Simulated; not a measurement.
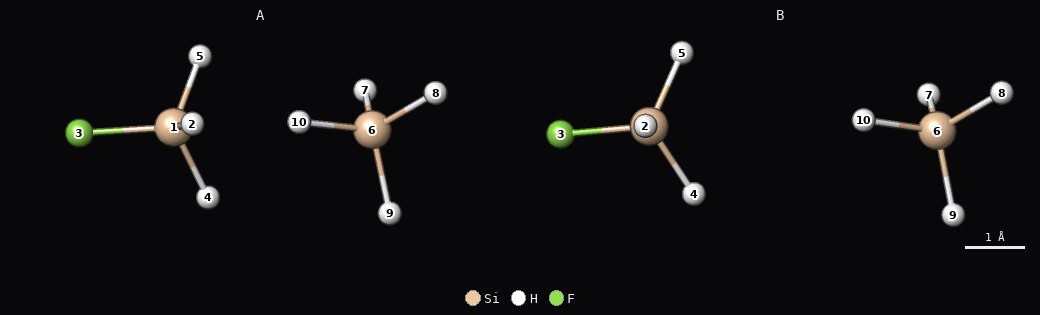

Two geometries of Si$_{2}$H$_{7}$F, drawn at one scale. One is the start of a relaxation, the other its converged end. A ball-and-stick model, seen face on.

Theory: RHF/cc-pVDZ. Settings: no spin polarisation; force threshold 0.03 eV/Å; at most 50 steps.

Which one is relaxed?

Structure B is the relaxed one. The run prepares an end point of a later path (reaction) calculation, from a guessed geometry. The energy falls by 7.64 kcal/mol in 11 accepted moves (12 points after the start). Largest force component: 0.68 eV/Å at the start, 0.01 eV/Å at the end. The line search rejected the trial step at point 4 of the run. The largest move after the best rigid fit is that of H2, 1.16 Å. By element the largest moves are H 1.16 Å, Si 0.77 Å, F 0.76 Å. Among the contacts that change: Si1–Si6 3.433 → 4.965 Å, Si6–H10 1.470 → 1.488 Å, Si1–H2 1.463 → 1.478 Å. Cost: 12 s on 1 thread of Intel(R) Xeon(R) 6975P-C (Granite Rapids), on a shared host, peak memory 0.16 GiB.

Limits of the set-up: Hartree-Fock leaves out electron correlation.
